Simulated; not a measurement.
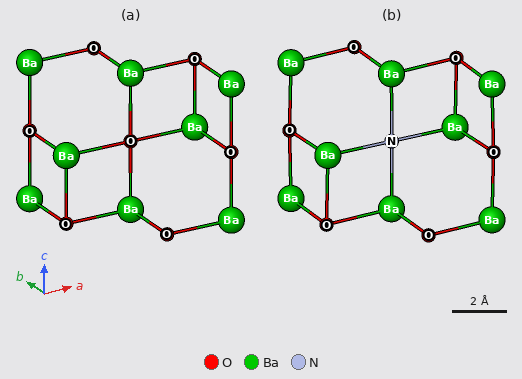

Left: perfect BaO. Right: the same region with one point defect, after relaxing the atoms in a supercell of 64 sites. The picture is a ball-and-stick view of the atoms within 5.4 Å of one point, in a slice 4.2 Å thick across the line of sight, seen from a free direction.

Level of theory: DFT, PBEsol, PAW, plane waves. Set-up: plane-wave cutoff 420 eV; k-point mesh 1 × 1 × 1; mesh shifted by (0.25, 0.25, 0.25); no spin polarisation. Fermi-Dirac smearing of 0.01 eV. A uniform background neutralises the charged cell. The axes drawn are those of the host's conventional cell.

What kind of defect was made?

Answer. An oxygen atom is replaced by nitrogen.

The charge state of the cell is −1.

How does the lattice respond?

Answer. In the host the O atom has 6 Ba at 2.75 Å; the N atom ends with 6 Ba at 2.71 to 2.73 Å. Of the host's atoms, an oxygen atom moves furthest from its site, by 0.05 Å.

Limits of the set-up: the cell is charged, on a uniform background, and energies carry no finite-size correction.

The PBEsol relaxation behind this (64 atoms in its input) took 6 s of wall time on one NVIDIA GB300 GPU, with 8 threads of Arm Neoverse V2. Command: `dft run in.yaml --threads 8 --pin off --max-ram 118750MiB --runs-dir r --events-out ev --progress --plain --backend cuda --devices 0,`. The machine was shared with other jobs. The program was a development build.
